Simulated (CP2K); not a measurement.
# C2H7AlOS (SMILES C[C](O)([AlH2])S) at AM1

What is the vertical singlet–triplet gap of C2H7AlOS at AM1? 

The calculation is run with CP2K 2026.2.

4 further runs of the same task are left out: 2 that didn't finish, 2 set aside as unsound or not needed.

## Step 1: The system as given

The species is C2H7AlOS (12 atoms), meant as a singlet with charge 0. As SMILES, `C[C](O)([AlH2])S`. Geometry: a rough force-field guess. This is one conformer, not always the lowest.

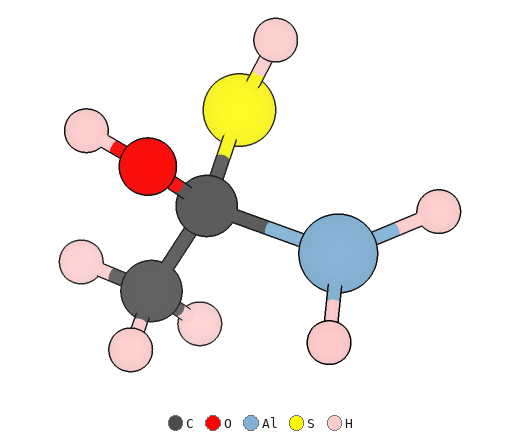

The structure, seen from a chosen angle (carbon dark grey, oxygen red, aluminium light blue, sulfur yellow, hydrogen pink).

## Step 2: The energy at AM1

gas.inp reads:

```
&GLOBAL
    PROJECT_NAME gas
    RUN_TYPE ENERGY
    PRINT_LEVEL MEDIUM
&END GLOBAL

&FORCE_EVAL
    METHOD QS
    &DFT
        &QS
            METHOD AM1
            EPS_DEFAULT 1.0E-10
            &SE
                &COULOMB
                    CUTOFF [angstrom] 50
                    RC_RANGE [angstrom] 0
                &END COULOMB
                &EXCHANGE
                    CUTOFF [angstrom] 50
                    RC_RANGE [angstrom] 0
                &END EXCHANGE
            &END SE
        &END QS
        ! cluster boundary conditions
        &POISSON
            PERIODIC NONE
            POISSON_SOLVER ANALYTIC
        &END POISSON
        &SCF
            SCF_GUESS ATOMIC
            EPS_SCF 1.0E-07
            MAX_SCF 100
            &DIAGONALIZATION
                ALGORITHM STANDARD
            &END DIAGONALIZATION
            &MIXING
                METHOD DIRECT_P_MIXING
                ALPHA 0.4
            &END MIXING
        &END SCF
        ! extra output
        &PRINT
            &MOMENTS
                PERIODIC F
                REFERENCE COM
                MAX_MOMENT 1
            &END MOMENTS
            &MO ON
                ENERGIES T
                OCCUPATION_NUMBERS T
                NDIGITS 6
                &EACH
                    QS_SCF 0
                &END EACH
                ADD_LAST NUMERIC
            &END MO
            &HIRSHFELD OFF
            &END HIRSHFELD
        &END PRINT
    &END DFT
    ! structure
    &SUBSYS
        &CELL
            ABC 14 14.2 14.4
            PERIODIC NONE
        &END CELL
        &COORD
            C     -1.394000    -0.144800     0.085000
            C      0.057400     0.117800     0.259700
            O      0.468000    -0.489700     1.430900
            Al     1.137400    -0.689900    -1.274000
            S      0.429200     1.903100     0.278700
            H     -1.675300    -1.170600     0.058800
            H     -1.978400     0.370200     0.912800
            H     -1.750100     0.371900    -0.886500
            H      0.070100     0.000300     2.243000
            H      1.983700     0.214100    -2.180800
            H      0.925400    -2.266000    -1.533600
            H      1.803500     1.728500     0.640000
        &END COORD
        &TOPOLOGY
            &CENTER_COORDINATES
            &END CENTER_COORDINATES
        &END TOPOLOGY
    &END SUBSYS
&END FORCE_EVAL
```

Launch:

```console
$ OMP_NUM_THREADS=1 cp2k.psmp -i gas.inp -o gas.out
```

Log:

```text
CP2K| version string:                                       CP2K version 2026.2
[...]
 GLOBAL| Method name                                                        CP2K
[...]
 GLOBAL| Run type                                                         ENERGY
[...]
                             - Atoms:                                         12
[...]
                             - Spherical basis functions:                     27
[...]
 Number of electrons:                                                         30
[...]
     1 P_Mix/Diag. 0.40E+00    0.0     0.86774263       -26.8641363950 -2.69E+01
[...]
    23 DIIS/Diag.  0.75E-07    0.0     0.00000007       -33.6598274941 -7.11E-15
  *** SCF run converged in    23 steps ***
  Core-core repulsion energy [eV]:                           2158.43341758863835
  Core Hamiltonian energy [eV]:                             -1447.57130955536445
  Two-electron integral energy [eV]:                        -3253.58518904161929
  Electronic energy [eV]:                                   -3074.36390407617455
  Total energy [eV]:                                         -915.93048648753597
  Atomic reference energy [eV]:                               915.20469317919594
  Heat of formation [kcal/mol]:                               -16.73719262913270
[...]
 SE_DIPOLE| Moment [Debye]         -0.20690021       0.88628614       0.15649042
 SE_DIPOLE| Derivative [a.u.]       0.00000000       0.00000000       0.00000000
 ENERGY| Total FORCE_EVAL ( QS ) energy [hartree]            -33.659827494104171
[...]
```

It took 0.22 s on 1 thread of Arm Neoverse V2, shared host.

## Step 3: The triplet at the same level

gas.inp reads:

```
&GLOBAL
 PROJECT gas
 RUN_TYPE ENERGY
 PRINT_LEVEL MEDIUM
&END GLOBAL

&FORCE_EVAL
 METHOD QUICKSTEP
 &DFT
  MULTIPLICITY 3
  SPIN_POLARIZED T
  &QS
   METHOD AM1
   EPS_DEFAULT 1.0E-10
   &SE
    &COULOMB
     CUTOFF [angstrom] 50
     RC_RANGE [angstrom] 0
    &END COULOMB
    &EXCHANGE
     CUTOFF [angstrom] 50
     RC_RANGE [angstrom] 0
    &END EXCHANGE
   &END SE
  &END QS
  &POISSON
   PERIODIC NONE
   POISSON_SOLVER ANALYTIC
  &END POISSON
  &SCF
   SCF_GUESS ATOMIC
   EPS_SCF 1.0E-07
   MAX_SCF 80
   ADDED_MOS 2
   &DIAGONALIZATION
    ALGORITHM STANDARD
   &END DIAGONALIZATION
   &MIXING
    METHOD DIRECT_P_MIXING
    ALPHA 0.4
   &END MIXING
  &END SCF
  &PRINT
   &MOMENTS
    PERIODIC F
    REFERENCE COM
    MAX_MOMENT 1
   &END MOMENTS
   &MO ON
    ENERGIES T
    OCCUPATION_NUMBERS T
    NDIGITS 6
    &EACH
     QS_SCF 0
    &END EACH
    ADD_LAST NUMERIC
   &END MO
   &HIRSHFELD OFF
   &END HIRSHFELD
  &END PRINT
 &END DFT
 &SUBSYS
  &CELL
   ABC 14 14.2 14.4
   PERIODIC NONE
  &END CELL
  &COORD
   C     -1.394000    -0.144800     0.085000
   C      0.057400     0.117800     0.259700
   O      0.468000    -0.489700     1.430900
   Al     1.137400    -0.689900    -1.274000
   S      0.429200     1.903100     0.278700
   H     -1.675300    -1.170600     0.058800
   H     -1.978400     0.370200     0.912800
   H     -1.750100     0.371900    -0.886500
   H      0.070100     0.000300     2.243000
   H      1.983700     0.214100    -2.180800
   H      0.925400    -2.266000    -1.533600
   H      1.803500     1.728500     0.640000
  &END COORD
  &TOPOLOGY
   &CENTER_COORDINATES
   &END CENTER_COORDINATES
  &END TOPOLOGY
 &END SUBSYS
&END FORCE_EVAL
```

Launch:

```console
$ OMP_NUM_THREADS=1 cp2k.psmp -i gas.inp -o gas.out
```

Log:

```text
CP2K| version string:                                       CP2K version 2026.2
[...]
 GLOBAL| Method name                                                        CP2K
[...]
 GLOBAL| Run type                                                         ENERGY
[...]
                             - Atoms:                                         12
[...]
                             - Spherical basis functions:                     27
[...]
 Number of electrons:                                                         16
[...]
     1 P_Mix/Diag. 0.40E+00    0.0     0.42506474       -26.8641363950 -2.69E+01
[...]
    41 DIIS/Diag.  0.73E-07    0.0     0.00000010       -33.5797745221 -2.06E-13
  *** SCF run converged in    41 steps ***
  Core-core repulsion energy [eV]:                           2158.43341758863835
  Core Hamiltonian energy [eV]:                             -1433.18779327188986
  Two-electron integral energy [eV]:                        -3277.99551730983012
  Electronic energy [eV]:                                   -3072.18555192680515
  Total energy [eV]:                                         -913.75213433816668
  Atomic reference energy [eV]:                               915.20469317919594
  Heat of formation [kcal/mol]:                                33.49680528614734
[...]
 SE_DIPOLE| Moment [Debye]         -0.52190594      -1.95484202       0.21860530
 SE_DIPOLE| Derivative [a.u.]       0.00000000       0.00000000       0.00000000
 ENERGY| Total FORCE_EVAL ( QS ) energy [hartree]            -33.579774522125518
[...]
```

It took 0.28 s on 1 thread of Arm Neoverse V2, shared host.

## Step 4: What came out

At AM1:

```
                                        quantity           value
                           singlet: total energy    -33.65983 Eh
                          singlet: dipole moment          0.92 D
                            singlet: HOMO energy        -8.83 eV
                      singlet: heat of formation  -16.7 kcal/mol
                           triplet: total energy    -33.57977 Eh
                          triplet: dipole moment          2.04 D
     triplet: HOMO energy (highest over α and β)        -6.97 eV
      triplet: LUMO energy (lowest over α and β)        -1.75 eV
                      triplet: heat of formation   33.5 kcal/mol
vertical energy of the triplet above the singlet        2.178 eV
```

In words: At this shape the triplet lies 2.18 eV (210 kJ/mol) above the singlet.
